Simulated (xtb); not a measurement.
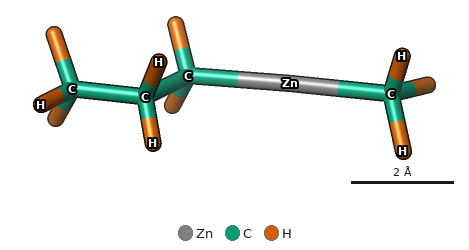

Figure 1. The input geometry (stick view, seen at an oblique angle). Sticks mark near contacts.

**Run report: C₄H₁₀Zn, geometry relaxation (part 1 of 5)**

System: C₄H₁₀Zn (ZnMe(nPr)), SMILES CC[CH2][Zn][CH3].
Method: GFN2-xTB (xtb 6.7.1 later snapshot).

Input file (input.xyz)
```
15
C4H10Zn
Zn     0.51808     0.57420     1.46761
C      0.31943     0.45601     3.54743
H      0.71867    -0.58685     3.93955
H     -0.49201     0.88177     3.80719
H      1.22924     1.21513     4.02346
C      0.47992     0.51005    -0.57947
C     -0.48224    -0.56955    -1.12437
C     -0.49463    -0.55498    -2.59244
H      1.41968     0.31254    -0.99251
H      0.16857     1.44646    -0.96446
H     -1.53491    -0.32503    -0.74455
H     -0.25379    -1.46559    -0.82575
H      0.44692    -0.74755    -3.02161
H     -1.21677    -1.35824    -2.97227
H     -0.85883     0.41639    -3.09265
```

Hardware: 1 thread of Arm Neoverse V2, 24 GiB of memory available, shared host.

Launch command:
```bash
xtb input.xyz --opt extreme | tee out.txt
```

What the program printed
```
* xtb version 6.7.1
   ID    Z sym.   atoms
    1   30 Zn     1
    2    6 C      2, 6-8
    3    1 H      3-5, 9-15

           -------------------------------------------------
          |                Calculation Setup                |
           -------------------------------------------------

          program call               : xtb input.xyz --opt extreme
          coordinate file            : input.xyz
          omp threads                :                     1

           -------------------------------------------------
          |                 G F N 2 - x T B                 |
           -------------------------------------------------

      * Hamiltonian:
        H0-scaling (s, p, d)           1.850000    2.230000    2.230000
        zeta-weighting                 0.500000
      * Dispersion:
        s8                             2.700000
        a1                             0.520000
        a2                             5.000000
        s9                             5.000000
      * Repulsion:
        kExp                           1.500000    1.000000
        rExp                           1.000000
      * Coulomb:
        alpha                          2.000000
        third order                    shell-resolved
        anisotropic                    true
        a3                             3.000000
        a5                             4.000000
        cn-shift                       1.200000
        cn-exp                         4.000000
        max-rad                        5.000000

          ...................................................
          :                      SETUP                      :
          :.................................................:
          :  # basis functions                  30          :
          :  # atomic orbitals                  30          :
          :  # shells                           20          :
          :  # electrons                        28          :
          :  max. iterations                   250          :
          :  Hamiltonian                  GFN2-xTB          :
          :  restarted?                      false          :
          :  GBSA solvation                  false          :
          :  PC potential                    false          :
          :  electronic temp.          300.0000000     K    :
          :  accuracy                    1.0000000          :
          :  -> integral cutoff          0.2500000E+02      :
          :  -> integral neglect         0.1000000E-07      :
          :  -> SCF convergence          0.1000000E-05 Eh   :
          :  -> wf. convergence          0.1000000E-03 e    :
          :  Broyden damping             0.4000000          :
          :  net charge                          0          :
          :  unpaired electrons                  0          :
          ...................................................

 iter      E             dE          RMSdq      gap      omega  full diag
   1    -14.2359262 -0.142359E+02  0.971E+00    4.03       0.0  T
   2    -14.2802894 -0.443632E-01  0.325E+00    4.80       1.0  T
   3    -14.2600354  0.202541E-01  0.351E+00    3.76       1.0  T
   4    -14.3255653 -0.655299E-01  0.500E-01    4.14       1.0  T
   5    -14.3261021 -0.536761E-03  0.203E-01    4.20       1.0  T
   6    -14.3263560 -0.253968E-03  0.779E-02    4.21       1.0  T
   7    -14.3264027 -0.466446E-04  0.471E-02    4.20       1.0  T
   8    -14.3264108 -0.812918E-05  0.120E-02    4.20       2.2  T
   9    -14.3264118 -0.944682E-06  0.412E-03    4.20       6.3  T
  10    -14.3264118 -0.320183E-07  0.169E-03    4.20      15.3  T
  11    -14.3264118 -0.402544E-08  0.503E-04    4.20      51.3  T
  12    -14.3264118 -0.719396E-09  0.108E-04    4.20     239.5  T

   *** convergence criteria satisfied after 12 iterations ***

         #    Occupation            Energy/Eh            Energy/eV
      -------------------------------------------------------------
         1        2.0000           -0.6141036             -16.7106
       ...           ...                  ...                  ...
         8        2.0000           -0.4627568             -12.5923
         9        2.0000           -0.4500492             -12.2465
        10        2.0000           -0.4390689             -11.9477
        11        2.0000           -0.4316642             -11.7462
        12        2.0000           -0.4251962             -11.5702
        13        2.0000           -0.4176709             -11.3654
        14        2.0000           -0.3436988              -9.3525 (HOMO)
        15                         -0.1891975              -5.1483 (LUMO)
        16                         -0.0754473              -2.0530
        17                         -0.0661783              -1.8008
        18                         -0.0077089              -0.2098
        19                          0.0710370               1.9330
       ...                                ...                  ...
        30                          0.8604212              23.4133
      -------------------------------------------------------------
                  HL-Gap            0.1545012 Eh            4.2042 eV
             Fermi-level           -0.2664481 Eh           -7.2504 eV

 SCC (total)                   0 d,  0 h,  0 min,  0.005 sec
 SCC setup                      ...        0 min,  0.000 sec (  1.471%)
 Dispersion                     ...        0 min,  0.000 sec (  1.029%)
 classical contributions        ...        0 min,  0.000 sec (  0.202%)
 integral evaluation            ...        0 min,  0.001 sec ( 13.630%)
 iterations                     ...        0 min,  0.003 sec ( 55.333%)
 molecular gradient             ...        0 min,  0.001 sec ( 26.653%)
 printout                       ...        0 min,  0.000 sec (  1.462%)

         :::::::::::::::::::::::::::::::::::::::::::::::::::::
         ::                     SUMMARY                     ::
         :::::::::::::::::::::::::::::::::::::::::::::::::::::
         :: total energy             -14.089384340939 Eh    ::
         :: gradient norm              0.301480090070 Eh/a0 ::
         :: HOMO-LUMO gap              4.204192301810 eV    ::
         ::.................................................::
         :: SCC energy               -14.326423991207 Eh    ::
         :: -> isotropic ES            0.034414320252 Eh    ::
         :: -> anisotropic ES          0.005489394938 Eh    ::
         :: -> anisotropic XC          0.009853917741 Eh    ::
         :: -> dispersion             -0.007034077962 Eh    ::
         :: repulsion energy           0.237039650269 Eh    ::
         :: add. restraining           0.000000000000 Eh    ::
         :: total charge              -0.000000000000 e     ::
         :::::::::::::::::::::::::::::::::::::::::::::::::::::

      -----------------------------------------------------------
     |                   =====================                   |
     |                        A N C O P T                        |
     |                   =====================                   |
     |               Approximate Normal Coordinate               |
     |                Rational Function Optimizer                |
      -----------------------------------------------------------

          ...................................................
          :                      SETUP                      :
          :.................................................:
          :   optimization level           extreme          :
          :   max. optcycles                   300          :
          :   ANC micro-cycles                  20          :
          :   degrees of freedom                39          :
          :.................................................:
          :   RF solver                   davidson          :
          :   write xtbopt.log                true          :
          :   linear?                        false          :
          :   energy convergence         0.5000000E-07 Eh   :
          :   grad. convergence          0.5000000E-04 Eh/α :
          :   maximum RF displ.          1.0000000          :
          :   Hlow (freq-cutoff)         0.1000000E-01      :
          :   Hmax (freq-cutoff)         5.0000000          :
          :   S6 in model hess.         20.0000000          :
          ...................................................

generating ANC from exact Hessian ...
Using Lindh-Hessian (1995)
 Shifting diagonal of input Hessian by    1.0425900762843245E-002
 Lowest  eigenvalues of input Hessian
    0.010000    0.000000    0.000000    0.000000    0.000000    0.000000
    0.000000    0.010736    0.010884    0.014165    0.015819    0.019927
    0.021150    0.026312    0.029623    0.037451    0.047071    0.048843
 Highest eigenvalues
    1.052843    1.153456    1.206435    1.371674    1.417018    1.492757

........................................................................
.............................. CYCLE    1 ..............................
........................................................................

 iter      E             dE          RMSdq      gap      omega  full diag
   1    -14.3264118 -0.143264E+02  0.313E-05    4.20       0.0  T
   2    -14.3264118 -0.153300E-11  0.256E-05    4.20    1006.9  T
   3    -14.3264118 -0.439471E-11  0.898E-06    4.20    2874.1  T
     SCC iter.                  ...        0 min,  0.001 sec
     gradient                   ...        0 min,  0.001 sec
 * total energy  :   -14.0893843 Eh     change       -0.5480416E-10 Eh
   gradient norm :     0.3014799 Eh/α   predicted     0.0000000E+00 (-100.00%)
   displ. norm   :     0.2986642 α      lambda       -0.7688516E-01
   maximum displ.:     0.1442662 α      in ANC's #38, #27, #29, ...

........................................................................
.............................. CYCLE    2 ..............................
........................................................................

 iter      E             dE          RMSdq      gap      omega  full diag
   1    -14.3399216 -0.143399E+02  0.438E-01    4.30       0.0  T
   2    -14.3399664 -0.447775E-04  0.256E-01    4.28       1.0  T
   3    -14.3396528  0.313660E-03  0.207E-01    4.30       1.0  T
   4    -14.3400696 -0.416867E-03  0.293E-02    4.29       1.0  T
   5    -14.3400693  0.310340E-06  0.220E-02    4.28       1.2  T
   6    -14.3400728 -0.349749E-05  0.631E-03    4.29       4.1  T
   7    -14.3400730 -0.225300E-06  0.208E-03    4.28      12.4  T
   8    -14.3400731 -0.133638E-07  0.700E-04    4.29      36.9  T
   9    -14.3400731 -0.201181E-08  0.237E-04    4.29     108.8  T
     SCC iter.                  ...        0 min,  0.002 sec
     gradient                   ...        0 min,  0.001 sec
 * total energy  :   -14.1400414 Eh     change       -0.5065705E-01 Eh
   gradient norm :     0.0931296 Eh/α   predicted    -0.4187167E-01 ( -17.34%)
   displ. norm   :     0.2551195 α      lambda       -0.1815034E-01
   maximum displ.:     0.0933724 α      in ANC's #29, #26, #28, ...

........................................................................
.............................. CYCLE    3 ..............................
........................................................................

 iter      E             dE          RMSdq      gap      omega  full diag
   1    -14.3567539 -0.143568E+02  0.406E-01    4.35       0.0  T
   2    -14.3567975 -0.436136E-04  0.225E-01    4.34       1.0  T
   3    -14.3565479  0.249600E-03  0.199E-01    4.36       1.0  T
   4    -14.3568673 -0.319420E-03  0.388E-02    4.35       1.0  T
   5    -14.3568670  0.374415E-06  0.226E-02    4.34       1.1  T
   6    -14.3568721 -0.510477E-05  0.799E-03    4.34       3.2  T
   7    -14.3568723 -0.197121E-06  0.263E-03    4.34       9.8  T
   8    -14.3568723 -0.293090E-07  0.904E-04    4.34      28.6  T
   9    -14.3568723 -0.303903E-08  0.271E-04    4.34      95.3  T
     SCC iter.                  ...        0 min,  0.002 sec
     gradient                   ...        0 min,  0.001 sec
 * total energy  :   -14.1476010 Eh     change       -0.7559637E-02 Eh
   gradient norm :     0.0328036 Eh/α   predicted    -0.9665839E-02 (  27.86%)
   displ. norm   :     0.1727257 α      lambda       -0.2871596E-02
   maximum displ.:     0.0987620 α      in ANC's #11, #8, #10, ...

........................................................................
.............................. CYCLE    4 ..............................
........................................................................

 iter      E             dE          RMSdq      gap      omega  full diag
   1    -14.3476916 -0.143477E+02  0.293E-01    4.32       0.0  T
   2    -14.3477036 -0.119646E-04  0.172E-01    4.33       1.0  T
   3    -14.3475616  0.141986E-03  0.127E-01    4.32       1.0  T
   4    -14.3477273 -0.165721E-03  0.169E-02    4.32       1.5  T
   5    -14.3477267  0.567300E-06  0.101E-02    4.33       2.6  T
   6    -14.3477280 -0.120667E-05  0.422E-03    4.32       6.1  T
   7    -14.3477280 -0.891421E-07  0.103E-03    4.32      25.2  T
   8    -14.3477280 -0.269953E-08  0.451E-04    4.32      57.2  T
   9    -14.3477280 -0.581213E-09  0.764E-05    4.32     337.9  T
     SCC iter.                  ...        0 min,  0.002 sec
     gradient                   ...        0 min,  0.001 sec
 * total energy  :   -14.1482460 Eh     change       -0.6449764E-03 Eh
   gradient norm :     0.0115823 Eh/α   predicted    -0.1478632E-02 ( 129.25%)
   displ. norm   :     0.1212874 α      lambda       -0.1114812E-02
   maximum displ.:     0.0592975 α      in ANC's #11, #8, #9, ...

........................................................................
.............................. CYCLE    5 ..............................
........................................................................

 iter      E             dE          RMSdq      gap      omega  full diag
   1    -14.3481838 -0.143482E+02  0.206E-01    4.37       0.0  T
   2    -14.3481877 -0.394275E-05  0.126E-01    4.36       1.0  T
   3    -14.3481094  0.782906E-04  0.911E-02    4.37       1.0  T
   4    -14.3482024 -0.930216E-04  0.216E-02    4.36       1.2  T
   5    -14.3482017  0.771748E-06  0.117E-02    4.36       2.2  T
   6    -14.3482036 -0.195196E-05  0.211E-03    4.36      12.3  T
   7    -14.3482036 -0.977271E-08  0.773E-04    4.36      33.4  T
   8    -14.3482036 -0.184362E-08  0.236E-04    4.36     109.6  T
     SCC iter.                  ...        0 min,  0.001 sec
     gradient                   ...        0 min,  0.001 sec
 * total energy  :   -14.1485176 Eh     change       -0.2715929E-03 Eh
   gradient norm :     0.0121194 Eh/α   predicted    -0.5656065E-03 ( 108.26%)
   displ. norm   :     0.0684879 α      lambda       -0.3982746E-03
   maximum displ.:     0.0426184 α      in ANC's #5, #6, #9, ...

........................................................................
.............................. CYCLE    6 ..............................
........................................................................

 iter      E             dE          RMSdq      gap      omega  full diag
   1    -14.3502621 -0.143503E+02  0.140E-01    4.35       0.0  T
   2    -14.3502628 -0.689183E-06  0.822E-02    4.35       1.0  T
   3    -14.3502481  0.146123E-04  0.337E-02    4.35       1.0  T
   4    -14.3502642 -0.161087E-04  0.547E-03    4.35       4.7  T
   5    -14.3502642  0.421740E-07  0.237E-03    4.35      10.9  T
   6    -14.3502643 -0.575318E-07  0.115E-03    4.35      22.4  T
   7    -14.3502643 -0.107436E-07  0.167E-04    4.35     155.0  T
   8    -14.3502643 -0.518003E-10  0.873E-05    4.35     295.8  T
     SCC iter.                  ...        0 min,  0.001 sec
     gradient                   ...        0 min,  0.001 sec
 * total energy  :   -14.1486870 Eh     change       -0.1694462E-03 Eh
   gradient norm :     0.0029766 Eh/α   predicted    -0.2000705E-03 (  18.07%)
   displ. norm   :     0.0316643 α      lambda       -0.3773951E-04
   maximum displ.:     0.0200133 α      in ANC's #8, #9, #4, ...

........................................................................
.............................. CYCLE    7 ..............................
........................................................................

 iter      E             dE          RMSdq      gap      omega  full diag
   1    -14.3497507 -0.143498E+02  0.538E-02    4.36       0.0  T
   2    -14.3497508 -0.103957E-06  0.324E-02    4.36       1.0  T
   3    -14.3497505  0.262373E-06  0.532E-03    4.36       4.9  T
   4    -14.3497508 -0.304766E-06  0.157E-03    4.36      16.4  T
   5    -14.3497508  0.560911E-08  0.958E-04    4.36      27.0  T
   6    -14.3497508 -0.528710E-08  0.458E-04    4.36      56.3  T
     SCC iter.                  ...        0 min,  0.001 sec
     gradient                   ...        0 min,  0.001 sec
 * total energy  :   -14.1487054 Eh     change       -0.1838473E-04 Eh
   gradient norm :     0.0010409 Eh/α   predicted    -0.1888733E-04 (   2.73%)
   displ. norm   :     0.0359839 α      lambda       -0.9599042E-05
   maximum displ.:     0.0178543 α      in ANC's #3, #4, #1, ...
```

Time and hardware: the xtb run behind this (15 atoms in its input) took 0.14 s of wall time on one thread of Arm Neoverse V2. The machine was shared, so the time is rough.
